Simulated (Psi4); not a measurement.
## Single-point calculation of CH$_{2}$FNOSi

System: CH$_{2}$FNOSi.
Method: MN15/jun-cc-pVDZ, RKS (Psi4 1.11).

The geometry comes from this level: PBE0-D4/def2-TZVP.

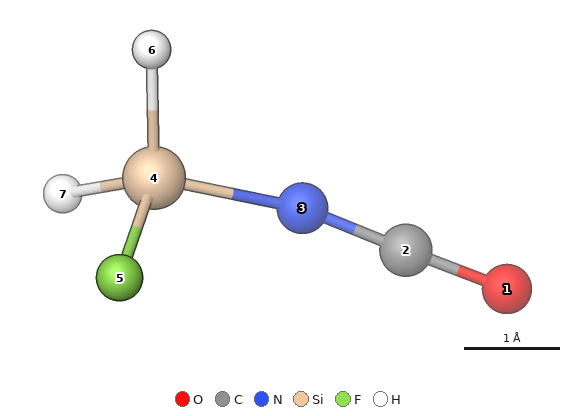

**Figure 1.** The structure as given in the input (ball-and-stick view, seen at a tilt; atoms are numbered from 1 in the order of the input).

## Input file (ch2fnosi.in)
```
memory 1.6 GB

molecule geom {
  0 1
  O     -1.08432485    -5.49532357    -1.04312882
  C     -0.57995695    -3.43344340    -0.48395886
  N     -0.03590480    -1.33452459     0.14380816
  Si     0.40081091     1.82982181     0.35696926
  F     -0.79406292     3.15773235    -2.06169120
  H     -0.92653272     2.77846432     2.61689274
  H      3.13562256     2.36896067     0.38493721
  units au
  symmetry c1
}

set {
  basis                jun-cc-pVDZ
  puream               true
  scf_type             pk
  dft_radial_points    99
  dft_spherical_points 590
}

result = energy("mn15")
```

Run on 1 thread of Intel Xeon @ 2.90GHz (Ice Lake), 16 GiB of memory available, shared host.

Command:
```bash
psi4 -i ch2fnosi.in -o ch2fnosi.out -n 1
```

## Log
```
Psi4 1.11 release

   => Loading Basis Set <=

    Name: JUN-CC-PVDZ
    Role: ORBITAL
    Keyword: BASIS

         ---------------------------------------------------------
                                   SCF
                              RKS Reference
                        1 Threads,   1525 MiB Core
         ---------------------------------------------------------

  ==> Geometry <==

    Molecular point group: c1
    Full point group: C1

    Geometry (in Bohr), charge = 0, multiplicity = 1:

       Center              X                  Y                   Z               Mass
    ------------   -----------------  -----------------  -----------------  -----------------
         O           -0.793607866342    -5.150076966052    -0.530592786897    15.994914619570
         C           -0.289239966342    -3.088196796052     0.028577173103    12.000000000000
         N            0.254812183658    -0.989277986052     0.656344193103    14.003074004430
         SI           0.691527893658     2.175068413948     0.869505293103    27.976926534650
         F           -0.503345936342     3.502978953948    -1.549155166897    18.998403162730
         H           -0.635815736342     3.123710923948     3.129428773103     1.007825032230
         H            3.426339543658     2.714207273948     0.897473243103     1.007825032230

  Running in c1 symmetry.

  Rotational constants: A =      0.49466  B =      0.06305  C =      0.05708 [cm^-1]
  Rotational constants: A =  14829.59277  B =   1890.31498  C =   1711.29138 [MHz]
  Nuclear repulsion =  204.922898997471236

  Charge       = 0
  Multiplicity = 1
  Electrons    = 46
  Nalpha       = 23
  Nbeta        = 23

  ==> Algorithm <==

  SCF Algorithm Type is PK.
  DIIS enabled.
  MOM disabled.
  Fractional occupation disabled.
  Guess Type is SAD.
  Energy threshold   = 1.00e-06
  Density threshold  = 1.00e-06
  Integral threshold = 1.00e-12

  ==> Primary Basis <==

  Basis Set: JUN-CC-PVDZ
    Blend: JUN-CC-PVDZ
    Number of shells: 48
    Number of basis functions: 104
    Number of Cartesian functions: 109
    Spherical Harmonics?: true
    Max angular momentum: 2

  ==> DFT Potential <==

   => LibXC <=

    Version 7.1.2

   => Composite Functional: MN15 <=

   MN15 Hybrid Meta-GGA Exchange-Correlation Functional

    Deriv               =              1
    GGA                 =           TRUE
    Meta                =           TRUE

    Exchange Hybrid     =           TRUE
    MP2 Hybrid          =          FALSE

   => Exchange Functionals <=

    1.0000   XC_HYB_MGGA_X_MN15

   => Exact (HF) Exchange <=

    0.4400               HF

   => Correlation Functionals <=

    1.0000   XC_MGGA_C_MN15

   => LibXC Density Thresholds  <==

    XC_MGGA_C_MN15:  1.00E-15
    XC_HYB_MGGA_X_MN15:  1.00E-15

   => Molecular Quadrature <=

    Radial Scheme          =       TREUTLER
    Pruning Scheme         =           NONE
    Nuclear Scheme         =       TREUTLER

    Blocking Scheme        =         OCTREE
    BS radius alpha        =              1
    Pruning alpha          =              1
    Radial Points          =             99
    Spherical Points       =            590
    Total Points           =         394462
    Total Blocks           =           2879
    Max Points             =            256
    Max Functions          =            104
    Weights Tolerance      =       1.00E-15

  ==> Integral Setup <==

  Using in-core PK algorithm.
   Calculation information:
      Number of atoms:                   7
      Number of AO shells:              48
      Number of primitives:            158
      Number of atomic orbitals:       109
      Number of basis functions:       104

      Integral cutoff                 1.00e-12
      Number of threads:                 1

  Performing in-core PK
  Using 29817060 doubles for integral storage.
  We computed 647369 shell quartets total.
  Whereas there are 692076 unique shell quartets.

  ==> DiskJK: Disk-Based J/K Matrices <==

    J tasked:                  Yes
    K tasked:                  Yes
    wK tasked:                  No
    Memory [MiB]:              892
    Schwarz Cutoff:          1E-12

  Cached 10.0% of DFT collocation blocks in 0.246 [GiB].

  Minimum eigenvalue in the overlap matrix is 3.6498110900E-04.
  Reciprocal condition number of the overlap matrix is 5.1681375783E-05.
    Using symmetric orthogonalization.

  ==> Pre-Iterations <==

  SCF Guess: Superposition of Atomic Densities via on-the-fly atomic UHF (no occupation information).

   -------------------------
    Irrep   Nso     Nmo
   -------------------------
     A        104     104
   -------------------------
    Total     104     104
   -------------------------

  ==> Iterations <==

                        Total Energy        Delta E     RMS |[F,P]|

   @RKS iter SAD:  -557.68449256968404   -5.57684e+02   0.00000e+00
   @RKS iter   1:  -558.09448311326366   -4.09991e-01   7.96080e-03 DIIS/ADIIS
   @RKS iter   2:  -557.94834372230366    1.46139e-01   9.86765e-03 DIIS/ADIIS
   @RKS iter   3:  -558.34618825115763   -3.97845e-01   9.69959e-04 DIIS/ADIIS
   @RKS iter   4:  -558.34971079896764   -3.52255e-03   5.06433e-04 DIIS/ADIIS
   @RKS iter   5:  -558.35064014805232   -9.29349e-04   1.90981e-04 DIIS/ADIIS
   @RKS iter   6:  -558.35079874168559   -1.58594e-04   2.12313e-05 DIIS
   @RKS iter   7:  -558.35080050434101   -1.76266e-06   9.43152e-06 DIIS
   @RKS iter   8:  -558.35080080728312   -3.02942e-07   2.38210e-06 DIIS
   @RKS iter   9:  -558.35080083370269   -2.64196e-08   2.38286e-07 DIIS
  Energy and wave function converged.

  ==> Post-Iterations <==

   Electrons on quadrature grid:
      Ntotal   =   45.9999987534 ; deviation = -1.247e-06

    Orbital Energies [Eh]
    ---------------------

    Doubly Occupied:

       1A    -65.382646     2A    -24.313737     3A    -18.898249
       4A    -14.142460     5A    -10.223432     6A     -5.244923
       7A     -3.775197     8A     -3.772030     9A     -3.769307
      10A     -1.246471    11A     -1.169984    12A     -1.001723
      13A     -0.695146    14A     -0.582583    15A     -0.564074
      16A     -0.542628    17A     -0.540961    18A     -0.519245
      19A     -0.516133    20A     -0.461972    21A     -0.414406
      22A     -0.373417    23A     -0.353914

    Virtual:

      24A      0.005361    25A      0.029808    26A      0.044276
      27A      0.048348    28A      0.063186    29A      0.065966
      30A      0.077837    31A      0.100793    32A      0.109234
      33A      0.110756    34A      0.121656    35A      0.133445
      36A      0.168456    37A      0.172380    38A      0.198701
      39A      0.219735    40A      0.237018    41A      0.249005
      42A      0.262860    43A      0.263423    44A      0.274805
      45A      0.281902    46A      0.283865    47A      0.311980
      48A      0.342725    49A      0.400520    50A      0.407140
      51A      0.413517    52A      0.444546    53A      0.461895
      54A      0.492502    55A      0.538029    56A      0.541638
      57A      0.552429    58A      0.683398    59A      0.688825
      60A      0.710767    61A      0.795641    62A      0.822518
      63A      0.824728    64A      0.874596    65A      0.988200
      66A      0.991343    67A      1.032627    68A      1.048425
      69A      1.053379    70A      1.145946    71A      1.215518
      72A      1.217040    73A      1.263321    74A      1.280018
      75A      1.282126    76A      1.292611    77A      1.420470
      78A      1.433275    79A      1.464009    80A      1.539373
      81A      1.566367    82A      1.614011    83A      1.615189
      84A      1.658508    85A      1.814094    86A      1.817738
      87A      1.932968    88A      1.989949    89A      2.272347
      90A      2.274308    91A      2.322756    92A      2.447687
      93A      2.605570    94A      2.605771    95A      2.774804
      96A      3.043610    97A      3.287483    98A      3.291141
      99A      3.552260   100A      3.554462   101A      3.611912
     102A      3.622792   103A      3.668152   104A      3.853931

    Final Occupation by Irrep:
              A
    DOCC [    23 ]
    NA   [    23 ]
    NB   [    23 ]

  @RKS Final Energy:  -558.35080083370269

   => Energetics <=

    Nuclear Repulsion Energy =            204.9228989974712363
    One-Electron Energy =               -1176.8172947581817880
    Two-Electron Energy =                 443.7509379045613400
    DFT Exchange-Correlation Energy =     -30.2073429775536333
    Empirical Dispersion Energy =           0.0000000000000000
    VV10 Nonlocal Energy =                  0.0000000000000000
    Total Energy =                       -558.3508008337026922

Computation Completed

Properties will be evaluated at   0.000000,   0.000000,   0.000000 [a0]

Properties computed using the SCF density matrix

 Multipole Moments:

 ------------------------------------------------------------------------------------
     Multipole            Electronic (a.u.)      Nuclear  (a.u.)        Total (a.u.)
 ------------------------------------------------------------------------------------

 L = 1.  Multiply by 2.5417464519 to convert [e a0] to [Debye]
 Dipole X            :         -1.3204948            1.6411834            0.3206887
 Dipole Y            :         -0.7603148            1.1609442            0.4006294
 Dipole Z            :         -2.2669485            2.7787097            0.5117612
 Magnitude           :                                                    0.7247377

 ------------------------------------------------------------------------------------

	total time  =         69 seconds =       1.15 minutes

    Psi4 run time: 0:01:09.10
```

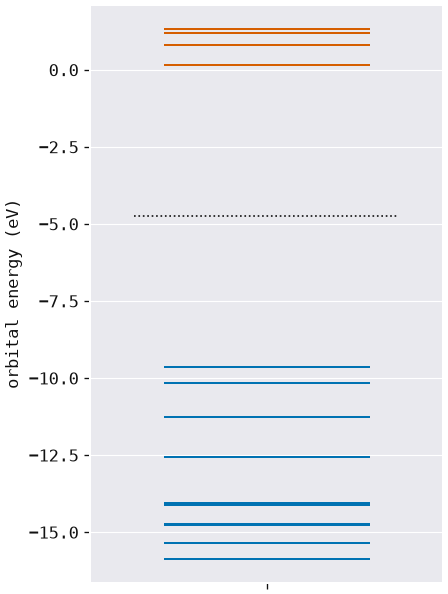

**Figure 2.** Orbital energies near the frontier; the dotted line parts filled from empty levels, and levels within 0.02 eV of each other stand side by side. Highest filled −9.63 eV, lowest empty 0.15 eV, 9.78 eV apart.

## Summary

| quantity | value |
| --- | --- |
| outcome | converged |
| total energy | −558.350801 hartree |
| basis functions | 104 |
| HOMO | −9.63 eV |
| LUMO | 0.15 eV |
| dipole moment | 1.84 D |
| wall time | 71 s |
| peak memory | 0.79 GiB |
